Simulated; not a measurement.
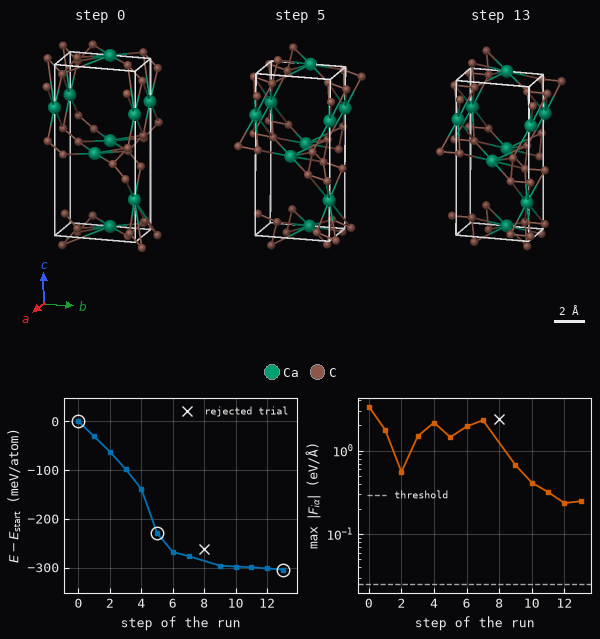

Frames of a relaxation of solid CaC2 (a generated structure, set up in P1) (coarse preliminary run), marked on the history of the run. The picture is a ball-and-stick view of the cell of the calculation, seen slightly off an axis.

The calculation used DFT PBE, scalar-relativistic, plane waves, PAW. Settings: plane-wave cutoff 420 eV; k-point mesh 6 × 4 × 2; occupations gaussian; smearing width 0.2 eV; no spin polarisation; cell and atoms relaxed; force threshold 0.025 eV/Å; at most 60 steps.

Q: What happens along the run?

A: The run was cut off at its time limit before the relaxation converged, so the last structure is only a point on the way. The atom that moves furthest relative to the cell is a C atom (0.97 Å roughly along −b). By element the largest moves are C 0.97 Å, Ca 0.16 Å. The volume changes by −21.6 %, with a 3.587 → 3.422 Å (−4.6 %), b 5.621 → 5.116 Å (−9.0 %), c 11.836 → 10.691 Å (−9.7 %), β 90.0° → 90.3°, γ 89.6° → 88.7°. Near-neighbour distances that change, for instance: C–Ca 3.609 → 2.523 Å, C–Ca 3.652 → 2.624 Å, C–Ca 3.574 → 2.589 Å, C–Ca 3.533 → 2.585 Å. New bonds form: C–Ca (3.61 → 2.52 Å). Among the angles between lasting bonds that change: Ca–C–C 119.7° → 61.3°, Ca–C–C 124.7° → 73.9°, Ca–C–C 126.4° → 75.6°. The space group stays P1 (No. 1). Over 12 accepted moves (13 points after the start) the energy falls by 304 meV per atom. The largest force component goes from 3.4 to 0.25 eV/Å. The pressure goes from 0.55 to 0.18 GPa. The line search rejected the trial step at point 8 of the run. From step 0 to 5: C atoms move most (0.69 Å), volume −14.1 %, energy −229 meV per atom. From step 5 to 13: a C atom moves most (0.50 Å), volume −8.7 %, energy −75.2 meV per atom.

The PBE cell relaxation behind this (12 atoms in its input) was stopped at its time limit after 8.6 min of wall time on one thread of Arm Neoverse V1, with a peak memory of 0.57 GiB. The command was `dft run input.yaml --threads 1 --pin off --max-ram 2560MiB --backend cpu --events-out ev --progress --plain --runs-dir out`. The host was shared, so the time is rough. The program was a development build.
